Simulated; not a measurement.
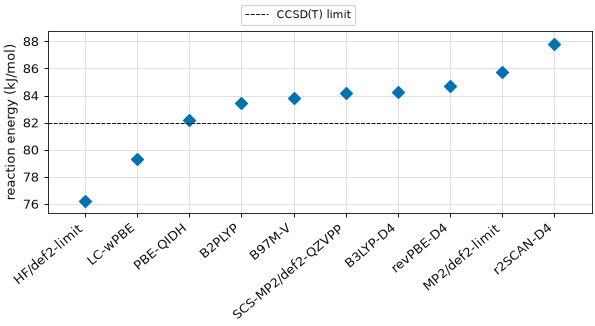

Electronic reaction energy of B₂NH₅O (BB(N)O) + H₂ ([H][H]) → B₂NH₅ (BBN) + H₂O (O) (SMILES in brackets) at several levels (functionals in def2-TZVPP unless a basis is named), isolated molecules at PBE0-D4 triple-zeta geometries, minima by their frequencies, no zero-point or thermal terms. The line is frozen-core CCSD(T) at the basis limit (MP2 extrapolated from triple and quadruple zeta, plus CCSD(T) less MP2 in a smaller set). PBE-QIDH and B2PLYP hold a correlation term that converges slowly with the basis, so part of the distance to the limit is basis error. No dispersion term is added to LC-wPBE, PBE-QIDH and B2PLYP. The distance of SCS-MP2/def2-QZVPP to the limit includes basis error.

Which level comes closest to the line (CCSD(T) limit), and which misses most?

Closest PBE-QIDH (82.2 kJ/mol), against 82.0 kJ/mol; farthest r2SCAN-D4 (87.8 kJ/mol).

Give the values.

```tsv
level	kJ/mol	less CCSD(T) limit
HF/def2-limit	76.3	−5.7
LC-wPBE	79.3	−2.7
PBE-QIDH	82.2	0.2
B2PLYP	83.5	1.5
B97M-V	83.8	1.8
SCS-MP2/def2-QZVPP	84.2	2.2
B3LYP-D4	84.2	2.2
revPBE-D4	84.7	2.7
MP2/def2-limit	85.8	3.8
r2SCAN-D4	87.8	5.9
CCSD(T) limit	82.0	0.0
```
